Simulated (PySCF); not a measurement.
**Run report: C5H8, single-point calculation**

The run: single-point calculation of C5H8 (trans-1,3-Pentadiene). Method and program: TPSS/def2-SVP, RKS (PySCF 2.14.0).

The geometry comes from this level: GFN2-xTB.

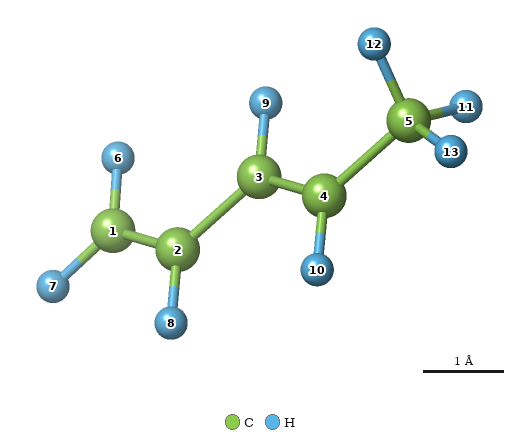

*The structure as given in the input (ball-and-stick view, seen at a tilt; atoms are numbered from 1 in the order of the input).*

Bond lengths as drawn: C–C 1.33 to 1.50 Å and C–H 1.08 to 1.09 Å.

Results in brief

- outcome: converged
- total energy: −195.203683 hartree
- basis functions: 110
- HOMO: −5.36 eV
- LUMO: −1.28 eV
- dipole moment: 0.61 D
- hardware: 1 thread of Intel Xeon @ 2.70GHz, 189 GiB of memory available, shared host
- wall time: 71 s
- peak memory: 0.64 GiB

Input (input.py)
```python
from pyscf import gto, dft

mol = gto.M(
    atom='''
C     -1.633952     3.766848    -2.837764
C     -0.816551     2.713779    -0.708628
C     -0.140482     0.080219    -0.479537
C      0.670305    -0.980012     1.656061
C      1.365497    -3.708512     1.894602
H     -1.837929     2.682239    -4.549535
H     -2.124090     5.737416    -2.952111
H     -0.624781     3.842664     0.987269
H     -0.321499    -1.053862    -2.172637
H      0.845728     0.164803     3.341017
H     -0.255756    -4.905408     1.470169
H      2.856283    -4.194606     0.559945
H      2.017207    -4.145549     3.791187
''',
    verbose=3,
    unit='bohr',
    basis='def2-svp',
    max_memory=1860,
    charge=0,
)

ks = dft.RKS(mol, xc='tpss')
ks.conv_tol = 1e-10
ks.grids.level = 5
ks.kernel()
if not ks.converged:
    ks = ks.newton().run(ks.mo_coeff, ks.mo_occ)

etot = ks.e_tot
print('E(%s) = %.9f' % ('TPSS', etot))
```

Launch command:
```bash
OMP_NUM_THREADS=1 python input.py
```

What the program printed
```
converged SCF energy = -195.203682929778
E(TPSS) = -195.203682930
```

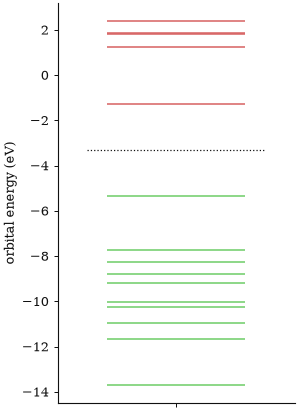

*Orbital energies near the frontier; the dotted line parts filled from empty levels, and levels within 0.02 eV of each other stand side by side.*

Highest filled −5.36 eV, lowest empty −1.28 eV, 4.08 eV apart.
